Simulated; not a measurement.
# Bands of WSi₂As₄ monolayer along high-symmetry lines

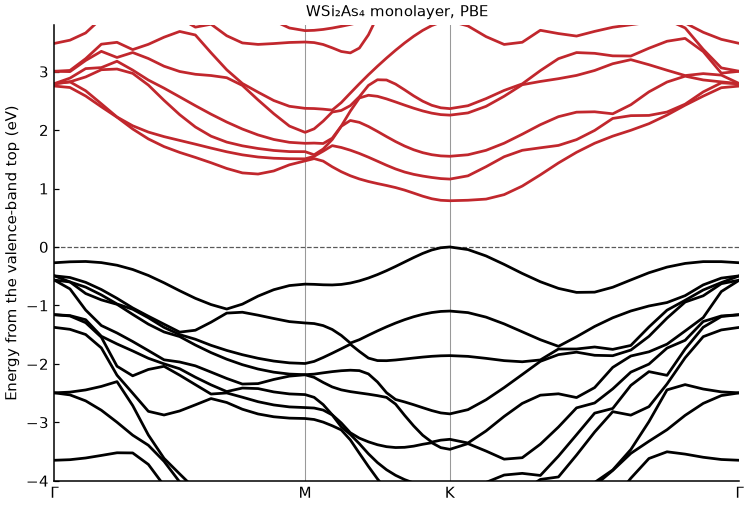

WSi₂As₄ monolayer, with a = 3.564 Å in the plane. The bands below were calculated with the PBE functional (a plane-wave cutoff of 420 eV and 18 × 18 × 1 k-points). Zero is the top of the valence band.

Both band edges lie at K on this path. The smallest gap on the path, 0.79 eV, is a vertical one to within 0.01 eV. Spin–orbit coupling is left out.

| point | highest filled (eV) | lowest empty (eV) | difference (eV) |
| --- | --- | --- | --- |
| Γ | −0.27 | 2.75 | 3.02 |
| M | −0.64 | 1.47 | 2.11 |
| K | 0.00 | 0.79 | 0.79 |

The run (SCF, bands and DOS, PBE-D3(BJ), Si2As4W, 7 atoms, k-mesh 18×18×1, cutoff 420 eV) took 26 s on 4 threads of Arm Neoverse V2, shared host.
